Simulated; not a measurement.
# Minibands of GaN/AlN superlattices, part 3 of 7

Aim: gap, minibands and decay constants of GaN/AlN superlattices of several periods. The crystals are GaN zinc blende(001) and AlN zinc blende(001), on a common net of side 3.217 Å (+0.0 % and +3.4 % against typed lattice constants near PBE's). Layer spacings come from each crystal relaxed along the normal on that net, and the joins take bond lengths estimated from both crystals. The stacks are then relaxed. The first steps treat the bulk crystals alone.

PBE DFT, plane waves, PAW files (the session's first sound run).

So far, gap on path (eV): step 3 (the bulk crystal and its band edges, strain 0, crystal GaN zinc blende(001)) 1.54; step 5 (the bulk crystal and its band edges, strain 0.0341, crystal AlN zinc blende(001)) 2.96.

**7. Band edges of the superlattice, atomic layers of each crystal 2×2, k-mesh 8×8×6**

The band edges of this cell are searched, off the mesh as well. The next step's energy window follows from its gap.

input.yaml

```yaml
crystal:
  lattice:
    - [3.2173358544, 0.0, 0.0]
    - [0.0, 3.2173358544, 0.0]
    - [0.0, 0.0, 4.391469781]
  atoms:
    - { symbol: "N", position: [0.5, 0.0, -0.0068445339] }
    - { symbol: Ga, position: [0.5, 0.5, 0.2554659223] }
    - { symbol: "N", position: [0.0, 0.5, 0.5177354434] }
    - { symbol: Al, position: [0.0, 0.0, 0.7553795108] }
kpoints:
  mp_grid: { grid: [8, 8, 6] }
  band_path: { path: [VBM, CBM], npoints: 24 }
scf:
  occupations: { method: fixed }
  max_iter: 120
hamiltonian:
  xc: pbe
output:
  eigenvalues: true
  write_potential: true
  write_density: true
  volumetric_format: npy
  elf: true
```

Run with:

```bash
$ dft run input.yaml --threads 8 --pin off --max-ram 20480MiB --backend cpu --events-out ev --progress --plain --runs-dir out
```

Numbers of over 12 decimals in the logs are rounded to 6 here.

Output:

```text
[...]
Crystal: 4 atoms, lattice volume = 45.457 Å³
Basis set: ecut = 420 eV, 887 PW (Γ)
Bands: 17, of which v1, the nominal top of the filled ones, is band 13 counted from 1 (12 counted from 0)
Symmetry: 4 space group operations
[...]
k-points: 100 of 384 (time reversal used)
[...]
SCF iter   1: F=—  HF=-5092.093034 eV  |F-HF|=—  |Δ(HF+E_count)|=         —  Δρ=9.87e-4  dr2=3.12e-4  ethr=1.77e-3  ⟨swp⟩=4.8  Hψ=7258  notcnv=0  defer=135
[...]
SCF iter   6: F=-5092.093600 eV  HF=-5092.093600 eV  |F-HF|=6.39e-9  |Δ(HF+E_count)|=   2.94e-7  Δρ=9.43e-6  dr2=2.50e-8  ethr=3.18e-10  ⟨swp⟩=3.4  Hψ=7824  notcnv=0
SCF 1 converged in 6 iterations: F = -5092.093600 eV  dr2 = 2.50e-8
[...]
SCF converged after 6 iterations
Free energy (F): -5092.093600 eV
[...]
Internal energy: -5092.093600 eV  (E = F + TS)
E sigma→0 (E₀):  -5092.093600 eV
Fermi energy:    7.858745 eV
[...]
--- Band table (eV; the first three rows and the last of 100) ---
  k-point 0: bands = [... 9 lower, 5.5191, 7.7594, 7.8587, 7.8587, 10.4318, 11.3740, 14.9720, 18.8809]
  k-point 1: bands = [... 9 lower, 5.6431, 7.1517, 7.6776, 7.6776, 11.0566, 11.7956, 15.1218, 18.3325]
  k-point 2: bands = [... 9 lower, 5.9839, 6.1192, 7.2252, 7.2258, 12.2253, 12.6981, 15.4451, 17.1775]
  k-point 99: bands = [... 9 lower, 4.1299, 4.7731, 4.8313, 4.8315, 14.1875, 14.1901, 16.3049, 18.4432]
```

Wall time 2.4 s (8 threads of Arm Neoverse V2, shared host); peak memory 0.43 GiB.

This step gave:

| Property | Result |
| --- | --- |
| gap on the k-mesh | 2.573 eV |
| gap on path | 2.573 eV, by band count; negative where bands overlap |

Levels at VBM (eV): -5.13, -2.34, -2.34, -0.10, 0.00, 0.00, 2.57, 3.52, 7.11.

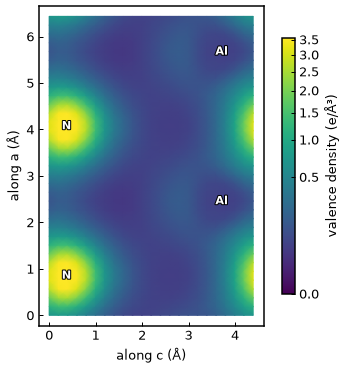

Valence density in the ca plane at fractional y = 0.000, with atoms of N and Al within 0.2 Å of it. It is the smooth field of the valence electrons, not physical close to the nuclei. The map starts off the cell's origin, so that atoms lie inside it. The colour scale is stretched toward low values.

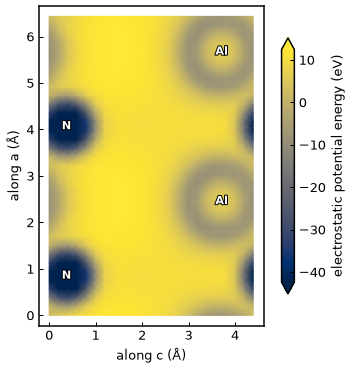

Electrostatic potential energy in the ca plane at fractional y = 0.000, with atoms of N and Al within 0.2 Å of it. With pseudopotentials it is smooth inside the atoms' cores, unlike the true potential. The map starts off the cell's origin, so that atoms lie inside it.

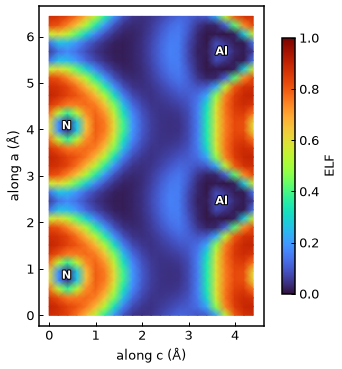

ELF in the ca plane at fractional y = 0.000, with atoms of N and Al within 0.2 Å of it. It is the smooth field of the valence electrons, not physical close to the nuclei. The map starts off the cell's origin, so that atoms lie inside it.

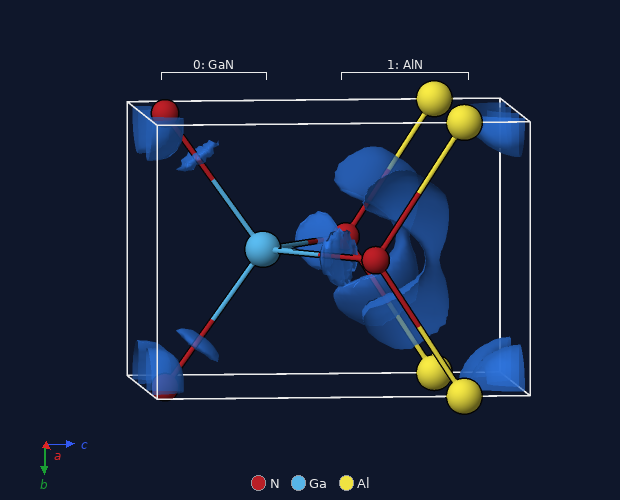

Surface of ELF = 0.82.

The searched edges give 2.57 eV, as on the mesh.

**8. Minibands and complex bands along the stacking, atomic layers of each crystal 2×2, k-mesh 8×8×6**

This step: PBE DFT, plane waves, PAW files; complex bands by layer matching along the plane's normal.

The whole cell is now the period, so open channels are minibands and Im kz is the decay through the stack.

input.yaml, the sections that differ from step 7:

```yaml
kpoints:
  mp_grid: { grid: [8, 8, 6] }
output:
  eigenvalues: true
  transmission:
    leads: [[0, 0]]
    kpoints: [[0.0, 0.0], [0.5, 0.0]]
    e_range: [-1.5, 4.07]
    de: 0.08
# crystal, scf, hamiltonian: as in step 7
```

Output:

```text
[...]
Crystal: 4 atoms, lattice volume = 45.457 Å³
Basis set: ecut = 420 eV, 887 PW (Γ)
Bands: 17, of which v1, the nominal top of the filled ones, is band 13 counted from 1 (12 counted from 0)
Symmetry: 4 space group operations
[...]
k-points: 100 of 384 (time reversal used)
[...]
SCF iter   1: F=—  HF=-5092.093034 eV  |F-HF|=—  |Δ(HF+E_count)|=         —  Δρ=9.87e-4  dr2=3.12e-4  ethr=1.77e-3  ⟨swp⟩=4.8  Hψ=7258  notcnv=0  defer=135
[...]
SCF iter   6: F=-5092.093600 eV  HF=-5092.093600 eV  |F-HF|=6.39e-9  |Δ(HF+E_count)|=   2.94e-7  Δρ=9.43e-6  dr2=2.50e-8  ethr=3.18e-10  ⟨swp⟩=3.4  Hψ=7824  notcnv=0
SCF 1 converged in 6 iterations: F = -5092.093600 eV  dr2 = 2.50e-8
[...]
transmission: 6 of 12 steps passed
transmission: 12 of 12 steps passed
SCF converged after 6 iterations
Free energy (F): -5092.093600 eV
[...]
Internal energy: -5092.093600 eV  (E = F + TS)
E sigma→0 (E₀):  -5092.093600 eV
Fermi energy:    7.858745 eV
[...]
--- Band table (eV; the first three rows and the last of 100) ---
  k-point 0: bands = [... 9 lower, 5.5191, 7.7594, 7.8587, 7.8587, 10.4318, 11.3740, 14.9720, 18.8809]
  k-point 1: bands = [... 9 lower, 5.6431, 7.1517, 7.6776, 7.6776, 11.0566, 11.7956, 15.1218, 18.3325]
  k-point 2: bands = [... 9 lower, 5.9839, 6.1192, 7.2252, 7.2258, 12.2253, 12.6981, 15.4451, 17.1775]
  k-point 99: bands = [... 9 lower, 4.1299, 4.7731, 4.8313, 4.8315, 14.1875, 14.1901, 16.3049, 18.4432]
--- Transmission ---
  basis      : 89 plane waves across, 6 finite elements along
  points     : 2, as listed
  energies   : 70 from -1.500000 to 4.020000 eV about the Fermi level, 0.080000 eV apart; the leads are filled to 1.286542 eV, and channels, transmission and decay are at 1.300000 eV
  crystal 0  : N2Ga1Al1, at the sites [0, 0], period 4.3915 Å: whole cells are its period
    offset         : up to 0.0000 Å between an atom of the period and one for which it stands
    channels       : 0.000000e0 a spin
    conductance    : none, the energies end too early or step too widely for 300 K: set another output.transmission.e_range or a lower de, or, where they end at an eighth of basis.ecutwfc, a higher one
    slowest decay  : 0.2167 /Å at (0.0000, 0.0000)
```

It took 1.7 s on 8 threads; peak memory 0.45 GiB; 12 s of CPU time.

Numbers from this step:

```yaml
decay_constant_at_the_filling_level_zone_centre: 0.2167 Å⁻¹
decay_constant_at_the_filling_level_slowest_listed_point: 0.2167 Å⁻¹
```

Lower lead, k parallel (0, 0); values up to 1.5 1/Å, a degenerate pair printed once or twice; energies at which all values exceed this have no row. Im kz of the slowest decaying states against energy, zero at the highest filled level on the SCF mesh:

```csv
energy (eV),decay 1 (Å⁻¹),decay 2 (Å⁻¹),decay 3 (Å⁻¹),decay 4 (Å⁻¹)
-1.500,0.0610,0.0633,0.775,-
-1.020,0.0121,0.0181,0.734,-
-0.460,0.686,-,-,-
0.020,0.0792,0.0794,0.0916,0.643
0.500,0.182,0.366,0.366,0.597
0.980,0.213,0.488,0.488,0.548
1.460,0.214,0.494,0.569,0.569
2.020,0.176,0.422,0.637,0.637
2.500,0.0715,0.348,0.681,0.681
2.980,0.255,0.714,0.714,1.12
3.460,0.0831,0.740,0.741,1.05
4.020,0.763,0.763,0.973,-
```

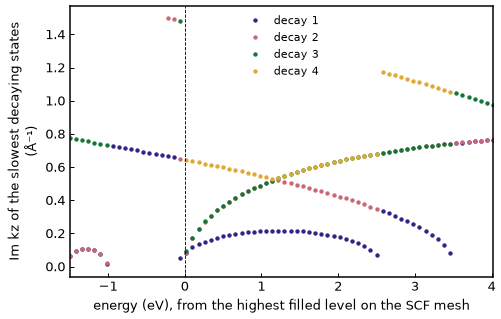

Im kz of the slowest decaying states against energy.

Lower lead, k parallel (0, 0). Table of Re kz of states that move upwards by energy, zero at the highest filled level on the SCF mesh:

```csv
energy (eV),channel 1 (Å⁻¹),channel 2 (Å⁻¹),channel 3 (Å⁻¹)
-1.5000,-0.420,-,-
-1.2600,-0.366,-,-
-1.0200,-0.311,-,-
-0.7800,-0.545,-0.545,-0.256
-0.4600,-0.395,-0.394,-0.175
-0.2200,-0.263,-0.263,-0.0959
0.0200,-,-,-
0.2600,-,-,-
0.5000,-,-,-
0.7400,-,-,-
0.9800,-,-,-
1.2200,-,-,-
1.4600,-,-,-
1.7800,-,-,-
2.0200,-,-,-
2.2600,-,-,-
2.5000,-,-,-
2.7400,0.114,-,-
2.9800,0.185,-,-
3.2200,0.244,-,-
3.4600,0.296,-,-
3.7800,0.187,0.362,-
4.0200,0.263,0.409,-
```

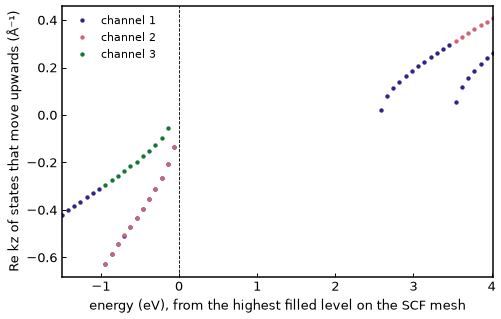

Re kz of states that move upwards, plotted against energy.

Lower lead, k parallel (0.5, 0); values up to 1.5 1/Å, a degenerate pair printed once or twice; energies at which all values exceed this have no row. Im kz of the slowest decaying states against energy, zero at the highest filled level on the SCF mesh:

```csv
energy (eV),decay 1 (Å⁻¹),decay 2 (Å⁻¹),decay 3 (Å⁻¹),decay 4 (Å⁻¹)
-1.500,0.78,0.995,1.34,-
-1.020,0.109,0.560,1.29,-
-0.460,0.184,0.398,0.959,1.24
0.020,0.203,0.305,0.652,1.06
0.500,0.280,0.379,0.746,1.10
0.980,0.328,0.431,0.795,1.08
1.460,0.357,0.468,0.823,1.03
2.020,0.374,0.497,0.839,0.969
2.500,0.376,0.510,0.843,0.914
2.980,0.365,0.514,0.841,0.859
3.460,0.341,0.508,0.803,0.833
4.020,0.288,0.487,0.735,0.817
```

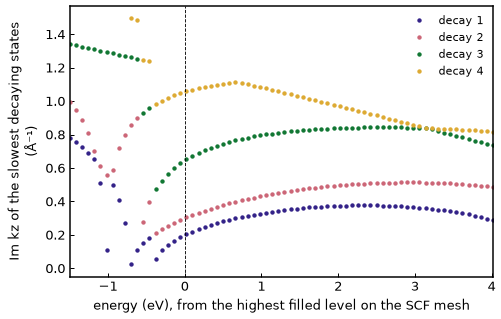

Im kz of the slowest decaying states, plotted against energy.

At the listed wavevectors the last open channel is at -0.06 eV and the next at +2.58 eV on the grid. At +1.30 eV, the grid energy nearest the filling level (the middle of the gap on the SCF mesh), the slowest state at the listed wavevectors decays with κ = 0.217 Å⁻¹, its amplitude falling by e over 4.6 Å.

**9. Relaxing the interfaces, stack GaN 4 / AlN 4, atomic layers of each crystal 4×4**

This step: PBE DFT, plane waves, PAW files.

System of this step: GaN (4) / AlN (4). The cell holds 8 atoms: 4 N, 2 Ga and 2 Al. Cell: a = 3.217 Å, b = 3.217 Å, c = 8.782 Å, α = 90.0°, β = 90.0°, γ = 90.0°. Regions: 0: GaN, 4 atoms (2 N and 2 Ga); 1: AlN, 4 atoms (2 N and 2 Al). The structure's axis is c.

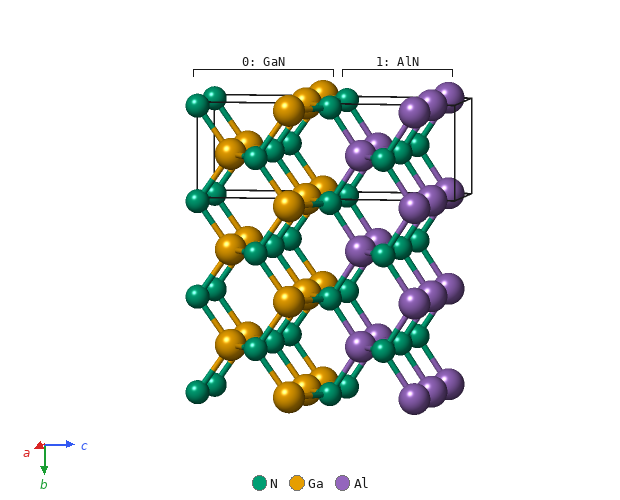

The cell of this step (nitrogen teal, gallium orange, aluminium purple). 2×3×1 cells are drawn. Some periodic images of atoms are drawn too.

The stack is relaxed at a fixed cell, since the spacings at the joins were only estimated. The total length stays as laid.

input.yaml

```yaml
crystal:
  lattice:
    - [3.2173358544, 0.0, 0.0]
    - [0.0, 3.2173358544, 0.0]
    - [0.0, 0.0, 8.7820389469]
  atoms:
    - { symbol: "N", position: [0.5, 0.0, 0.0] }
    - { symbol: Ga, position: [0.5, 0.5, 0.1294375915] }
    - { symbol: "N", position: [0.0, 0.5, 0.258875183] }
    - { symbol: Ga, position: [0.0, 0.0, 0.3883127745] }
    - { symbol: "N", position: [0.5, 0.0, 0.5143611019] }
    - { symbol: Al, position: [0.5, 0.5, 0.6348978724] }
    - { symbol: "N", position: [0.0, 0.5, 0.7554346429] }
    - { symbol: Al, position: [0.0, 0.0, 0.8759714135] }
kpoints:
  mp_grid: { grid: [8, 8, 4] }
scf:
  occupations: { method: fixed }
  max_iter: 120
hamiltonian:
  xc: pbe
output:
  eigenvalues: false
  forces: true
relax:
  f_tol: 0.02
  max_steps: 40
```

Output:

```text
[...]
Crystal: 8 atoms, lattice volume = 90.905 Å³
Basis set: ecut = 420 eV, 1781 PW (Γ), exchange–correlation on 48×48×120 points (8 copies of the dense FFT grid, shifted against one another)
Bands: 34, of which v1, the nominal top of the filled ones, is band 26 counted from 1 (25 counted from 0)
Symmetry: 4 space group operations
[...]
k-points: 75 of 256 (time reversal used)
[...]
SCF iter   1: F=—  HF=-10184.153454 eV  |F-HF|=—  |Δ(HF+E_count)|=         —  Δρ=1.36e-3  dr2=6.44e-3  ethr=1.77e-3  ⟨swp⟩=4.7  Hψ=9124  notcnv=0  defer=430
[...]
SCF iter   6: F=-10184.152784 eV  HF=-10184.152784 eV  |F-HF|=8.32e-8  |Δ(HF+E_count)|=   4.00e-7  Δρ=1.32e-5  dr2=9.37e-8  ethr=7.65e-9  ⟨swp⟩=2.0  Hψ=8269  notcnv=0
SCF 1 converged in 6 iterations: F = -10184.152784 eV  dr2 = 9.37e-8
[...]
relax step   1: F+E_penalty+E_count = -10184.15278412 eV  Δ(F+E_penalty+E_count) = +0.000e0 eV  max|allowed force component| = 6.027e-1 eV/Å  Δτ_max = 0.0000 Å  (6 SCF iters, dr2 threshold 1.00e-5 eV, accepted)
[...]
SCF iter   5: F=-10184.171442 eV  HF=-10184.171445 eV  |F-HF|=2.94e-6  |Δ(HF+E_count)|=   1.12e-6  Δρ=5.32e-5  dr2=2.26e-6  ethr=2.32e-8  ⟨swp⟩=4.0  Hψ=7739  notcnv=0
SCF 2 converged in 5 iterations: F = -10184.171442 eV  dr2 = 2.26e-6
relax step   2: F+E_penalty+E_count = -10184.17144244 eV  Δ(F+E_penalty+E_count) = -1.866e-2 eV  max|allowed force component| = 2.731e-1 eV/Å  Δτ_max = 0.0165 Å  (5 SCF iters, dr2 threshold 2.27e-5 eV, accepted)
SCF iter   1: F=—  HF=-10184.176041 eV  |F-HF|=—  |Δ(HF+E_count)|=         —  Δρ=1.51e-3  dr2=2.96e-3  ethr=4.91e-5  ⟨swp⟩=3.4  Hψ=5788  notcnv=0  defer=150
[...]
SCF iter   4: F=-10184.175426 eV  HF=-10184.175427 eV  |F-HF|=1.05e-6  |Δ(HF+E_count)|=   7.66e-6  Δρ=6.20e-5  dr2=4.05e-6  ethr=8.97e-9  ⟨swp⟩=3.0  Hψ=9625  notcnv=0
SCF 3 converged in 4 iterations: F = -10184.175426 eV  dr2 = 4.05e-6
relax step   3: F+E_penalty+E_count = -10184.17542589 eV  Δ(F+E_penalty+E_count) = -3.983e-3 eV  max|allowed force component| = 4.793e-3 eV/Å  Δτ_max = 0.0132 Å  (4 SCF iters, dr2 threshold 4.66e-6 eV, accepted)
[...]
SCF iter   4: F=-10184.175427 eV  HF=-10184.175427 eV  |F-HF|=4.44e-9  |Δ(HF+E_count)|=   1.00e-7  Δρ=3.93e-6  dr2=1.13e-8  ethr=1.92e-10  ⟨swp⟩=4.1  Hψ=8406  notcnv=0
SCF 4 converged in 4 iterations: F = -10184.175427 eV  dr2 = 1.13e-8
relax step   4: F+E_penalty+E_count = -10184.17542705 eV  Δ(F+E_penalty+E_count) = -1.164e-6 eV  max|allowed force component| = 4.374e-3 eV/Å  Δτ_max = 0.0000 Å  (4 SCF iters, accepted)
SCF converged after 4 iterations
Free energy (F): -10184.175427 eV
[...]
Internal energy: -10184.175427 eV  (E = F + TS)
E sigma→0 (E₀):  -10184.175427 eV
Fermi energy:    7.950298 eV
[...]
--- Forces (eV/Å), atoms counted from 1 ---
  atom   1  N      0.00000000     0.00000000    -0.00372985
  atom   2  Ga     0.00000000     0.00000000     0.00352730
  atom   3  N      0.00000000     0.00000000    -0.00048900
  atom   4  Ga     0.00000000     0.00000000    -0.00439715
  atom   5  N      0.00000000     0.00000000     0.00346469
  atom   6  Al     0.00000000     0.00000000     0.00302643
  atom   7  N      0.00000000     0.00000000     0.00042894
  atom   8  Al     0.00000000     0.00000000    -0.00201410
  max |Σ_I F_I| component: 1.83e-4 eV/Å
--- Relaxed structure (4 steps of the walk, 4 accepted, 0 SCFs on fresh bases) ---
  F+E_penalty+E_count = -10184.17542705 eV   max|allowed force component| = 4.374e-3 eV/Å
  atoms:
    - { symbol: N, position: [0.5, 0.0, -0.00332582] }
    - { symbol: Ga, position: [0.5, 0.5, 0.127430] }
    - { symbol: N, position: [0.0, 0.5, 0.257169] }
    - { symbol: Ga, position: [0.0, 0.0, 0.386903] }
    - { symbol: N, position: [0.5, 0.0, 0.517650] }
    - { symbol: Al, position: [0.5, 0.5, 0.636768] }
    - { symbol: N, position: [0.0, 0.5, 0.757154] }
    - { symbol: Al, position: [0.0, 0.0, 0.877543] }
[...]
```

Run time: 5.4 s. Hardware: 8 threads; peak memory 0.52 GiB; 40 s of CPU time.

The steps of the relaxation:

```csv
step,energy less that of the first step (eV),largest force component (eV/Å)
1,0.0000,0.6027
2,-0.0187,0.2731
3,-0.0226,0.0048
4,-0.0226,0.0044
```

The run keeps the 4 symmetry operations that it works with, so distortions that break them were not tested.

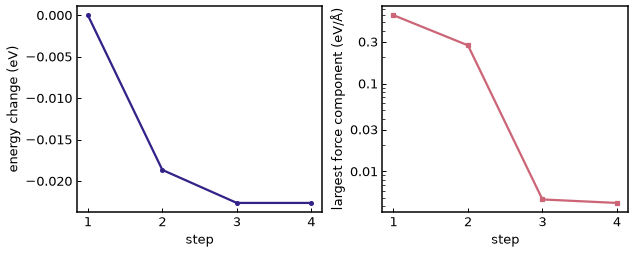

Energy and largest force along the relaxation.

The atoms that moved most (Å):

```csv
atom,dx,dy,dz,length
N1,0.000,0.000,-0.029,0.029
N5,0.000,0.000,0.029,0.029
Ga2,0.000,0.000,-0.018,0.018
Al6,0.000,0.000,0.016,0.016
N7,0.000,0.000,0.015,0.015
N3,0.000,0.000,-0.015,0.015
Al8,0.000,0.000,0.014,0.014
Ga4,0.000,0.000,-0.012,0.012
```

Final coordinates:

```xyz
8
Lattice="3.2173 0.0000 0.0000 0.0000 3.2173 0.0000 0.0000 0.0000 8.7820" Properties=species:S:1:pos:R:3 pbc="T T T"
N     1.6087    0.0000   -0.0292
Ga    1.6087    1.6087    1.1191
N     0.0000    1.6087    2.2585
Ga    0.0000    0.0000    3.3978
N     1.6087    0.0000    4.5460
Al    1.6087    1.6087    5.5921
N     0.0000    1.6087    6.6494
Al    0.0000    0.0000    7.7066
```

This step gave:

- free energy: -10184.1754 eV
- Fermi energy: 7.950 eV

The largest force component on a free atom ends at 0.0044 eV/Å.

[end of part 3 of 7]

[Logs are printed without paths, hosts, clocks, repeated set-up lines and the standing remarks that a program may print on its own settings, such as how far it seeks lower states.]

[Hosts, paths, dates, database ids (printed as entryN), source tags and the programs' standing remarks are cut or masked in the printed files.]
